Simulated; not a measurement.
## Cl on Mo(110): change of the work function

Wanted: Δφ(θ) for Cl/Mo(110), starting from the hollow site.

Method: plane-wave DFT, PBE, built-in PAW.

### Step 1. The structure

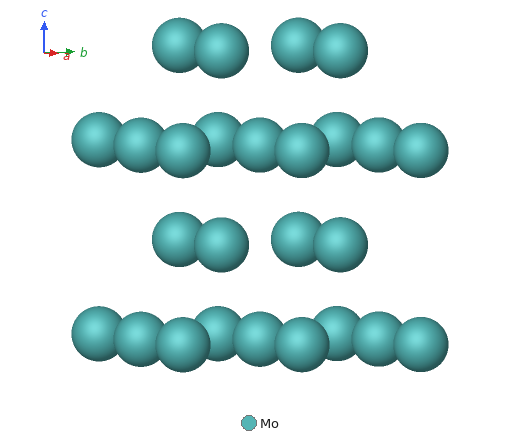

Start, viewed from the side, with the c axis up; molybdenum teal. 2×2×1 cells are drawn. Some periodic images of atoms are drawn too.

The cell holds 4 atoms: 4 Mo. Its edges and angles: a = 2.728 Å, b = 2.728 Å, c = 24.682 Å, α = 90.0°, β = 90.0°, γ = 70.5°. Vacuum lies along c.

### Step 2. The clean slab

The bare slab comes first, as the zero from which every change is counted. The two lowest layers are held at bulk places and the upper ones relax. The dipole correction removes the false field that a one-sided slab makes across the periodic vacuum, so each face gets a flat vacuum level of its own.

Input file input.yaml:

```yaml
crystal:
  lattice:
    - [2.2273863607, -1.575, 0.0]
    - [2.2273863607, 1.575, 0.0]
    - [0.0, 0.0, 24.6821590822]
  atoms:
    - { symbol: Mo, position: [0.0, 0.0, 0.3646358477] }
    - { symbol: Mo, position: [0.5, 0.5, 0.4548786159] }
    - { symbol: Mo, position: [0.0, 0.0, 0.5451213841] }
    - { symbol: Mo, position: [0.5, 0.5, 0.6353641523] }
kpoints:
  mp_grid: { grid: [12, 12, 1] }
hamiltonian:
  xc: pbe
scf:
  occupations: { method: fermi_dirac, width: 0.1 }
  convergence: { dr2_threshold: 1.0e-08 }
efield:
  axis: 3
  dipole_correction: true
  ramp_position: 0.97
  ramp_width: 0.06
relax:
  f_tol: 0.02
  max_steps: 60
  constraints: [{ sites: [0, 1] }]
output:
  write_potential: true
  write_density: true
  volumetric_format: npy
```

Run with:

```bash
dft run input.yaml --threads 4 --pin off --max-ram 6144MiB --backend cpu --events-out ev --progress --plain --runs-dir out
```

Numbers of over 12 decimals in the logs are rounded to 6 here.

The log of the run:

```text
Engine: dft, aarch64-unknown-linux-gnu
Pseudopotentials: kind: paw
Pseudopotential: Mo, paw, valence charge 14, recommended cutoff 420 eV (normal), Mo.paw
Functional definition: PBE
  parameter kappa = 0.804
  parameter beta = 0.066725
  exchange = pbe_x(kappa = kappa, mu = beta*pi^2/3)
  correlation = pbe_c(beta = beta)
Crystal: 4 atoms, lattice volume = 173.177 Å³
Basis set: ecut = 420 eV, 3445 PW (Γ), exchange–correlation on 40×40×360 points (8 copies of the dense FFT grid, shifted against one another)
Bands: 34, of which v1, the nominal top of the filled ones, is band 28 counted from 1 (27 counted from 0)
Symmetry: 4 space group operations
k-points: 43 of 144
Non-local potential: Mo, projectors of the file, l = 0: 3, l = 1: 2, l = 2: 2, l = 3: 1
PAW form: soft (Blöchl's): semilocal exchange-correlation on the pseudo side does not see the compensation charge
PAW one-centre angular grid: Mo, 590 points (default); XC on 64 Gauss nodes
Initial density: superposition of atomic densities (neutral atoms: chi_scale 0, normalization atom), corrected by the library's trained network
Initial wavefunctions: pseudopotential atomic-orbital guess
Functional: x = pbe(κ = 0.804, μ = 0.219515), c = pbe(β = 0.066725)
SCF iter   1: F=—  HF=-19821.647128 eV  |F-HF|=—  |Δ(HF+E_count)|=         —  Δρ=3.78e-3  dr2=1.40e-1  ethr=1.77e-3  p=-0.000 e·Å  D=-4.77e-14 V/Å  ΔV_dip=0.00 eV  dr2_dipole=1.17e-6  V_vac-E_F(+/−)=4.86/4.86 eV  ⟨swp⟩=8.9  Hψ=15645  notcnv=0  defer=5
efield: sawtooth ramp at fractional position 0.9700 (set: `efield.ramp_position`, or a place that a band, a saddle search or an elastic batch's reference lends), width 0.0600; the density the first Hamiltonian is built on has a dipole p = -0.000 e·Å; the dipole correction subtracts the counter field D = -4.77e-14 V/Å, which shifts the + side's vacuum level by +0.00 eV against the − side's; the planar-averaged density in the ramp window peaks in size at 1.4e-5 e/Å³
automatic band count: the SCF goes on with 40 bands, as 34 were too few: the levels above may hold too much charge
preconditioner: auto → LDOS  [metal: Δε(μ)=0.026 eV  Ē_g=5.170 eV  σ=0.100 eV  W_gap=0.07  n_scr=16 (ndim 8)  ℏωp=13.8 eV  f_vac=0.563  D(μ)=3.57/eV (n_scr^D=14)  β→1.0]
SCF iter   2: F=—  HF=-19821.643445 eV  |F-HF|=—  |Δ(HF+E_count)|=   3.68e-3  Δρ=1.93e-3  dr2=1.96e-2  ethr=2.50e-4  p=0.000 e·Å  D=4.94e-6 V/Å  ΔV_dip=-0.00 eV  dr2_dipole=1.04e-6  V_vac-E_F(+/−)=4.70/4.70 eV  ⟨swp⟩=2.1  Hψ=2763  notcnv=0  defer=21
SCF iter   3: F=—  HF=-19821.641435 eV  |F-HF|=—  |Δ(HF+E_count)|=   2.01e-3  Δρ=5.02e-4  dr2=1.45e-3  ethr=3.50e-5  p=0.000 e·Å  D=3.71e-6 V/Å  ΔV_dip=-0.00 eV  dr2_dipole=1.26e-7  V_vac-E_F(+/−)=4.72/4.72 eV  ⟨swp⟩=2.2  Hψ=2388  notcnv=0  defer=21
SCF iter   4: F=—  HF=-19821.641192 eV  |F-HF|=—  |Δ(HF+E_count)|=   2.43e-4  Δρ=1.36e-4  dr2=7.48e-5  ethr=2.60e-6  p=0.000 e·Å  D=1.73e-6 V/Å  ΔV_dip=-0.00 eV  dr2_dipole=3.25e-8  V_vac-E_F(+/−)=4.71/4.71 eV  ⟨swp⟩=3.0  Hψ=2598  notcnv=0  defer=21
SCF iter   5: F=—  HF=-19821.641218 eV  |F-HF|=—  |Δ(HF+E_count)|=   2.63e-5  Δρ=3.96e-5  dr2=6.14e-6  ethr=1.34e-7  p=0.000 e·Å  D=1.87e-7 V/Å  ΔV_dip=-0.00 eV  dr2_dipole=7.65e-10  V_vac-E_F(+/−)=4.70/4.70 eV  ⟨swp⟩=2.6  Hψ=2473  notcnv=0  defer=21
SCF iter   6: F=—  HF=-19821.641292 eV  |F-HF|=—  |Δ(HF+E_count)|=   7.41e-5  Δρ=1.55e-5  dr2=8.69e-7  ethr=1.10e-8  p=-0.000 e·Å  D=-9.80e-8 V/Å  ΔV_dip=0.00 eV  dr2_dipole=2.52e-12  V_vac-E_F(+/−)=4.70/4.70 eV  ⟨swp⟩=2.1  Hψ=2413  notcnv=0  defer=21
SCF iter   7: F=—  HF=-19821.641293 eV  |F-HF|=—  |Δ(HF+E_count)|=   4.78e-7  Δρ=4.02e-6  dr2=7.37e-8  ethr=1.55e-9  p=-0.000 e·Å  D=-1.26e-7 V/Å  ΔV_dip=0.00 eV  dr2_dipole=3.54e-11  V_vac-E_F(+/−)=4.69/4.69 eV  ⟨swp⟩=2.1  Hψ=2303  notcnv=0  defer=21
SCF iter   8: F=-19821.641293 eV  HF=-19821.641293 eV  |F-HF|=4.35e-9  |Δ(HF+E_count)|=   8.38e-8  Δρ=1.47e-6  dr2=6.61e-9  ethr=1.79e-11  p=-0.000 e·Å  D=-2.54e-8 V/Å  ΔV_dip=0.00 eV  dr2_dipole=1.82e-12  V_vac-E_F(+/−)=4.69/4.69 eV  ⟨swp⟩=10.7  Hψ=11443  notcnv=0
SCF 1 converged in 8 iterations: F = -19821.641293 eV  dr2 = 6.61e-9
  greatest PAW one-centre occupation: 0.998 electrons in one spin orbital (limit 2), on the Mo atom at site 0 (counted from 0), in its partial waves of l = 0
relax step   1: F+E_penalty+E_count = -19821.64129266 eV  Δ(F+E_penalty+E_count) = +0.000e0 eV  max|allowed force component| = 6.071e-1 eV/Å  Δτ_max = 0.0000 Å  (8 SCF iters, accepted)
Bands: 40, of which v1, the nominal top of the filled ones, is band 28 counted from 1 (27 counted from 0)
Initial density: handed on by an earlier stage of this run
Initial wavefunctions: those handed on with the density
iter 1 solved again at ethr=6.81e-4 eV; its pass at ethr=3.10e-3 eV (dr2=3.81e-1 eV) is discarded
SCF iter   1: F=—  HF=-19821.655298 eV  |F-HF|=—  |Δ(HF+E_count)|=         —  Δρ=9.01e-3  dr2=3.79e-1  ethr=6.81e-4  p=0.000 e·Å  D=7.10e-7 V/Å  ΔV_dip=-0.00 eV  dr2_dipole=2.16e-3  V_vac-E_F(+/−)=4.71/4.71 eV  ⟨swp⟩=1.6  Hψ=6582  notcnv=0  defer=26
efield: sawtooth ramp at fractional position 0.9700 (set: `efield.ramp_position`, or a place that a band, a saddle search or an elastic batch's reference lends), width 0.0600; the density the first Hamiltonian is built on has a dipole p = 0.000 e·Å; the dipole correction subtracts the counter field D = 7.10e-7 V/Å, which shifts the + side's vacuum level by -0.00 eV against the − side's; the planar-averaged density in the ramp window peaks in size at 3.6e-6 e/Å³
preconditioner: auto → LDOS  [metal: Δε(μ)=0.032 eV  Ē_g=5.280 eV  σ=0.100 eV  W_gap=0.08  n_scr=16 (ndim 8)  ℏωp=13.8 eV  f_vac=0.569  D(μ)=3.64/eV (n_scr^D=14)  β→1.0]
SCF iter   2: F=—  HF=-19821.637649 eV  |F-HF|=—  |Δ(HF+E_count)|=   1.76e-2  Δρ=4.01e-3  dr2=1.08e-1  ethr=6.78e-4  p=0.007 e·Å  D=7.44e-3 V/Å  ΔV_dip=-0.18 eV  dr2_dipole=1.22e-3  V_vac-E_F(+/−)=4.51/4.69 eV  ⟨swp⟩=2.3  Hψ=2710  notcnv=0  defer=26
SCF iter   3: F=—  HF=-19821.629265 eV  |F-HF|=—  |Δ(HF+E_count)|=   8.38e-3  Δρ=1.79e-3  dr2=1.82e-2  ethr=1.92e-4  p=0.006 e·Å  D=6.37e-3 V/Å  ΔV_dip=-0.16 eV  dr2_dipole=2.87e-4  V_vac-E_F(+/−)=4.55/4.71 eV  ⟨swp⟩=2.4  Hψ=3010  notcnv=0  defer=26
SCF iter   4: F=—  HF=-19821.625513 eV  |F-HF|=—  |Δ(HF+E_count)|=   3.75e-3  Δρ=4.20e-4  dr2=7.00e-4  ethr=3.26e-5  p=0.007 e·Å  D=7.29e-3 V/Å  ΔV_dip=-0.18 eV  dr2_dipole=1.75e-5  V_vac-E_F(+/−)=4.52/4.70 eV  ⟨swp⟩=3.0  Hψ=2790  notcnv=0  defer=26
[...]
SCF iter   2: F=—  HF=-19821.665867 eV  |F-HF|=—  |Δ(HF+E_count)|=   3.93e-3  Δρ=2.32e-3  dr2=4.41e-2  ethr=1.98e-4  p=0.006 e·Å  D=6.20e-3 V/Å  ΔV_dip=-0.15 eV  dr2_dipole=3.08e-3  V_vac-E_F(+/−)=4.55/4.71 eV  ⟨swp⟩=2.0  Hψ=2819  notcnv=0  defer=26
SCF iter   3: F=—  HF=-19821.662932 eV  |F-HF|=—  |Δ(HF+E_count)|=   2.93e-3  Δρ=8.29e-4  dr2=4.40e-3  ethr=7.87e-5  p=0.006 e·Å  D=6.03e-3 V/Å  ΔV_dip=-0.15 eV  dr2_dipole=6.38e-4  V_vac-E_F(+/−)=4.55/4.70 eV  ⟨swp⟩=2.0  Hψ=2289  notcnv=0  defer=26
SCF iter   4: F=—  HF=-19821.662281 eV  |F-HF|=—  |Δ(HF+E_count)|=   6.51e-4  Δρ=2.74e-4  dr2=4.17e-4  ethr=7.86e-6  p=0.005 e·Å  D=5.32e-3 V/Å  ΔV_dip=-0.13 eV  dr2_dipole=6.02e-5  V_vac-E_F(+/−)=4.57/4.70 eV  ⟨swp⟩=3.5  Hψ=3103  notcnv=0  defer=26
SCF iter   5: F=—  HF=-19821.662247 eV  |F-HF|=—  |Δ(HF+E_count)|=   3.44e-5  Δρ=7.82e-5  dr2=1.95e-5  ethr=7.44e-7  p=0.005 e·Å  D=5.03e-3 V/Å  ΔV_dip=-0.12 eV  dr2_dipole=1.52e-6  V_vac-E_F(+/−)=4.57/4.70 eV  ⟨swp⟩=2.5  Hψ=2528  notcnv=0  defer=26
SCF iter   6: F=—  HF=-19821.662255 eV  |F-HF|=—  |Δ(HF+E_count)|=   8.41e-6  Δρ=2.97e-5  dr2=1.83e-6  ethr=3.48e-8  p=0.005 e·Å  D=4.92e-3 V/Å  ΔV_dip=-0.12 eV  dr2_dipole=6.07e-9  V_vac-E_F(+/−)=4.57/4.70 eV  ⟨swp⟩=2.1  Hψ=2353  notcnv=0  defer=26
SCF iter   7: F=—  HF=-19821.662328 eV  |F-HF|=—  |Δ(HF+E_count)|=   7.26e-5  Δρ=1.27e-5  dr2=5.23e-7  ethr=3.28e-9  p=0.005 e·Å  D=4.84e-3 V/Å  ΔV_dip=-0.12 eV  dr2_dipole=2.79e-8  V_vac-E_F(+/−)=4.58/4.70 eV  ⟨swp⟩=2.2  Hψ=2457  notcnv=0  defer=26
SCF iter   8: F=—  HF=-19821.662328 eV  |F-HF|=—  |Δ(HF+E_count)|=   8.18e-8  Δρ=2.77e-6  dr2=3.21e-8  ethr=9.33e-10  p=0.005 e·Å  D=4.83e-3 V/Å  ΔV_dip=-0.12 eV  dr2_dipole=1.62e-9  V_vac-E_F(+/−)=4.58/4.70 eV  ⟨swp⟩=2.8  Hψ=3060  notcnv=0  defer=26
SCF iter   9: F=-19821.662328 eV  HF=-19821.662328 eV  |F-HF|=6.61e-9  |Δ(HF+E_count)|=   1.92e-8  Δρ=8.01e-7  dr2=1.26e-9  ethr=1.79e-11  p=0.005 e·Å  D=4.82e-3 V/Å  ΔV_dip=-0.12 eV  dr2_dipole=8.80e-14  V_vac-E_F(+/−)=4.58/4.70 eV  ⟨swp⟩=10.0  Hψ=11105  notcnv=0
SCF 3 converged in 9 iterations: F = -19821.662328 eV  dr2 = 1.26e-9
relax step   3: F+E_penalty+E_count = -19821.66232783 eV  Δ(F+E_penalty+E_count) = -2.104e-2 eV  max|allowed force component| = 1.718e-1 eV/Å  Δτ_max = 0.0695 Å  (9 SCF iters, accepted)
SCF iter   1: F=—  HF=-19821.663910 eV  |F-HF|=—  |Δ(HF+E_count)|=         —  Δρ=8.39e-4  dr2=3.50e-3  ethr=6.23e-5  p=0.005 e·Å  D=4.82e-3 V/Å  ΔV_dip=-0.12 eV  dr2_dipole=1.17e-4  V_vac-E_F(+/−)=4.57/4.69 eV  ⟨swp⟩=2.4  Hψ=3395  notcnv=0  defer=26
efield: sawtooth ramp at fractional position 0.9700 (set: `efield.ramp_position`, or a place that a band, a saddle search or an elastic batch's reference lends), width 0.0600; the density the first Hamiltonian is built on has a dipole p = 0.005 e·Å; the dipole correction subtracts the counter field D = 4.82e-3 V/Å, which shifts the + side's vacuum level by -0.12 eV against the − side's; the planar-averaged density in the ramp window peaks in size at 4.2e-6 e/Å³
preconditioner: auto → LDOS  [metal: Δε(μ)=0.010 eV  Ē_g=5.198 eV  σ=0.100 eV  W_gap=0.02  n_scr=16 (ndim 8)  ℏωp=13.8 eV  f_vac=0.567  D(μ)=3.47/eV (n_scr^D=14)  β→1.0]
SCF iter   2: F=—  HF=-19821.663782 eV  |F-HF|=—  |Δ(HF+E_count)|=   1.29e-4  Δρ=4.26e-4  dr2=1.37e-3  ethr=6.24e-6  p=0.004 e·Å  D=4.06e-3 V/Å  ΔV_dip=-0.10 eV  dr2_dipole=2.10e-5  V_vac-E_F(+/−)=4.60/4.70 eV  ⟨swp⟩=2.0  Hψ=2569  notcnv=0  defer=26
SCF iter   3: F=—  HF=-19821.663686 eV  |F-HF|=—  |Δ(HF+E_count)|=   9.57e-5  Δρ=1.70e-4  dr2=1.67e-4  ethr=2.44e-6  p=0.004 e·Å  D=4.18e-3 V/Å  ΔV_dip=-0.10 eV  dr2_dipole=3.14e-6  V_vac-E_F(+/−)=4.59/4.69 eV  ⟨swp⟩=2.0  Hψ=2242  notcnv=0  defer=26
SCF iter   4: F=—  HF=-19821.663652 eV  |F-HF|=—  |Δ(HF+E_count)|=   3.40e-5  Δρ=4.02e-5  dr2=5.53e-6  ethr=2.98e-7  p=0.004 e·Å  D=4.07e-3 V/Å  ΔV_dip=-0.10 eV  dr2_dipole=5.64e-7  V_vac-E_F(+/−)=4.60/4.70 eV  ⟨swp⟩=3.4  Hψ=3040  notcnv=0  defer=26
SCF iter   5: F=—  HF=-19821.663725 eV  |F-HF|=—  |Δ(HF+E_count)|=   7.28e-5  Δρ=1.23e-5  dr2=5.70e-7  ethr=9.88e-9  p=0.004 e·Å  D=3.99e-3 V/Å  ΔV_dip=-0.10 eV  dr2_dipole=4.14e-8  V_vac-E_F(+/−)=4.60/4.70 eV  ⟨swp⟩=2.7  Hψ=2634  notcnv=0  defer=26
SCF iter   6: F=—  HF=-19821.663725 eV  |F-HF|=—  |Δ(HF+E_count)|=   2.09e-7  Δρ=3.79e-6  dr2=5.80e-8  ethr=1.02e-9  p=0.004 e·Å  D=3.95e-3 V/Å  ΔV_dip=-0.10 eV  dr2_dipole=2.21e-9  V_vac-E_F(+/−)=4.60/4.70 eV  ⟨swp⟩=2.3  Hψ=2338  notcnv=0  defer=26
SCF iter   7: F=-19821.663725 eV  HF=-19821.663725 eV  |F-HF|=3.94e-9  |Δ(HF+E_count)|=   3.95e-8  Δρ=1.56e-6  dr2=8.46e-9  ethr=1.79e-11  p=0.004 e·Å  D=3.94e-3 V/Å  ΔV_dip=-0.10 eV  dr2_dipole=2.54e-10  V_vac-E_F(+/−)=4.60/4.70 eV  ⟨swp⟩=10.8  Hψ=11522  notcnv=0
SCF 4 converged in 7 iterations: F = -19821.663725 eV  dr2 = 8.46e-9
relax step   4: F+E_penalty+E_count = -19821.66372504 eV  Δ(F+E_penalty+E_count) = -1.397e-3 eV  max|allowed force component| = 6.160e-3 eV/Å  Δτ_max = 0.0105 Å  (7 SCF iters, accepted)
NSCF: frozen V_eff on 43 k-points
the band table was solved once a step of the walk had ended and its energy, with any forces and stress, was formed, with the checks that follow a solve (8311 applications of the Hamiltonian). They found nothing against the state; the energy, forces and stress were not computed again (output.eigenvalues in the input reference)
SCF converged after 7 iterations
Free energy (F): -19821.663725 eV
Harris-Foulkes:  -19821.663725 eV  (|F-HF|=3.94e-9)
Internal energy: -19821.546906 eV  (E = F + TS)
E sigma→0 (E₀):  -19821.605316 eV
Entropy (-TS):   -0.116819 eV (-29.205 meV/atom)
Fermi energy:    4.749028 eV
Dipole field:    D = 0.003959 V/Å  (p = 0.003789 e·Å, saw-weighted, corrected)
Work function:   Φ+ = 4.5981 eV   Φ− = 4.6959 eV
Levels:          The Fermi level and band energies are counted from a zero that moves with the ramp; work functions are not
--- Per-component energies (eV) ---
  E_band       = -1128.803111
  E_kinetic    = 1758.636080
  E_local      = -73076.345041  (includes V_loc(G=0)·N_el)
  E_nonlocal   = 573.008628
  E_hartree    = 35551.715061
  E_xc         = -730.509319
  E_vxc        = -911.323819  (∫ρ·V_xc dr)
  E_paw        = -12805.328644  (= ΣΔE_a)
  E_vpaw       = -576.218630  (= ΣTr[D̂ρ^β])
  E_aug_tail   = 0.000170  (compensation charges beyond the density's cutoff)
  E_efield     = 0.000007  (sawtooth field / dipole correction)
  E_vefield    = 0.002053  (∫n·V_field dr)
  E_ewald      = 28907.276150
  E_smearing   = -0.116819  (= −TS)
  E_closure    = -0.000000  (closes the sum)
  Σ components = -19821.663725   (vs F -19821.663725, Δ=0.00e0)
--- Forces (eV/Å), atoms counted from 1 ---
  atom   1  Mo     0.00000000     0.00000000     0.48968418
  atom   2  Mo     0.00000000    -0.00000000    -0.48732710
  atom   3  Mo     0.00000000    -0.00000000    -0.00615965
  atom   4  Mo     0.00000000     0.00000000     0.00374722
  max |Σ_I F_I| component: 5.54e-5 eV/Å
--- Band table (eV; the first three rows and the last of 43) ---
  k-point 0: bands = [... 24 lower, 3.2679, 3.3587, 3.5222, 3.7666, 4.8655, 5.1015, 5.8499, 5.9160, ... 8 higher]
  k-point 1: bands = [... 24 lower, 3.1262, 3.2374, 3.5562, 3.9741, 4.5550, 5.1890, 5.4643, 5.7715, ... 8 higher]
  k-point 2: bands = [... 24 lower, 2.9540, 3.0742, 3.7021, 3.9784, 4.4501, 4.6794, 5.6510, 5.7078, ... 8 higher]
  k-point 42: bands = [... 24 lower, 3.2412, 5.2680, 5.2859, 5.5507, 5.7353, 6.1980, 7.4154, 7.7054, ... 8 higher]
--- Relaxed structure (4 steps of the walk, 3 accepted, 0 SCFs on fresh bases) ---
  F+E_penalty+E_count = -19821.66372504 eV   max|allowed force component| = 6.160e-3 eV/Å
  atoms:
    - { symbol: Mo, position: [0.0, 0.0, 0.364636] }
    - { symbol: Mo, position: [0.500000, 0.500000, 0.454879] }
    - { symbol: Mo, position: [-3.918100186470955e-19, 3.918100186470955e-19, 0.546022] }
    - { symbol: Mo, position: [0.500000, 0.500000, 0.632974] }
```

The job ended after 20 s (4 threads of Arm Neoverse V2, shared host; peak memory 0.58 GiB; 78 s of CPU time).

Relaxation path:

| step | energy less that of the first step (eV) | largest force component (eV/Å) |
| --- | --- | --- |
| 1 | 0.0000 | 0.6071 |
| 2 | 0.0156 | 0.8030 |
| 3 | -0.0210 | 0.1718 |
| 4 | -0.0224 | 0.0062 |

Relaxation step 2 was tried and not accepted.

Forces are held to the 4 operations that the run works with; a distortion that breaks them can't arise in this run.

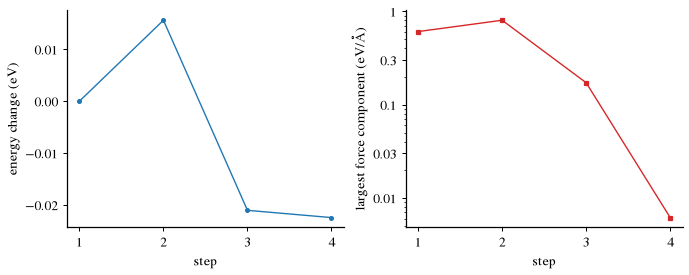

Energy and largest force along the relaxation.

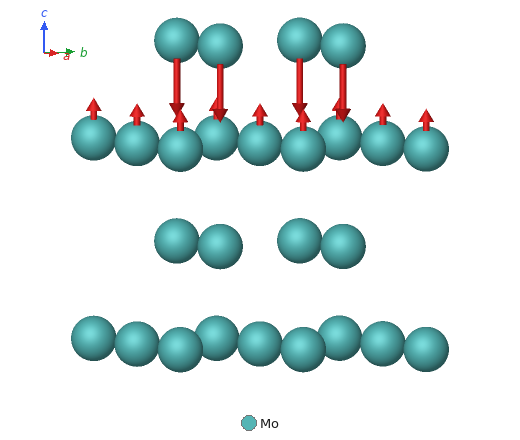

Displacements in the relaxation, exaggerated; the longest in the cell stands for 0.06 Å. 2×2×1 cells are drawn. Some periodic images of atoms are drawn too.

The atoms that moved most (Å):

| atom | dx | dy | dz | length |
| --- | --- | --- | --- | --- |
| Mo4 | 0.000 | 0.000 | -0.059 | 0.059 |
| Mo3 | 0.000 | 0.000 | 0.022 | 0.022 |

Final coordinates:

```xyz
4
Lattice="2.2274 -1.5750 0.0000 2.2274 1.5750 0.0000 0.0000 0.0000 24.6822" Properties=species:S:1:pos:R:3
Mo    0.0000    0.0000    9.0000
Mo    2.2274    0.0000   11.2274
Mo    0.0000    0.0000   13.4770
Mo    2.2274    0.0000   15.6232
```

Numbers from this step:

| Property | Result |
| --- | --- |
| energy at zero smearing | -19821.6053 eV |
| work function, upper face | 4.598 eV |
| work function, lower face | 4.696 eV |
| dipole along the normal | 0.003789 e·Å |
| step between the vacuum levels | -0.09771 eV |

Running mean over 2.227 Å of the planar mean; the ramp of the sawtooth is left out. Electron's electrostatic potential energy less the Fermi level against z:

| z (Å) | electron's electrostatic potential energy less the Fermi level (eV) |
| --- | --- |
| 4 | 4.69 |
| 5 | 4.68 |
| 6 | 4.55 |
| 7 | 3.21 |
| 8 | -5.98 |
| 9 | -12.4 |
| 10 | -12.7 |
| 11 | -12.9 |
| 12 | -12.7 |
| 13 | -12.8 |
| 14 | -13.4 |
| 15 | -13.3 |
| 16 | -11.5 |
| 17 | -1.49 |
| 18 | 3.99 |
| 19 | 4.54 |
| 20 | 4.59 |
| 21 | 4.60 |

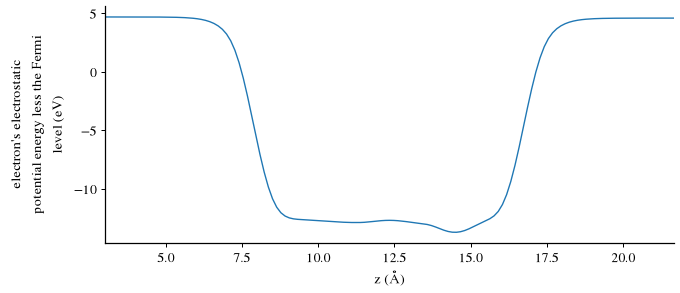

Electron's electrostatic potential energy less the Fermi level against z.

The relaxation took 4 steps and lowered the energy by 0.022 eV; the largest force on the free atoms ends at 0.0062 eV/Å.

The work function of the upper face is 4.60 eV.

(Continued in part 2 of 3.)

[Logs are printed without paths, hosts, clocks, repeated set-up lines and the standing remarks that a program may print on its own settings, such as how far it seeks lower states.]

[Hosts, paths, dates, database ids (printed as entryN), source tags and the programs' standing remarks are cut or masked in the printed files.]

[Maps of the electrostatic potential energy from the program leave out the sawtooth potential of an applied field or a dipole correction, so their vacuum need not be flat; planar profiles and work functions include it.]
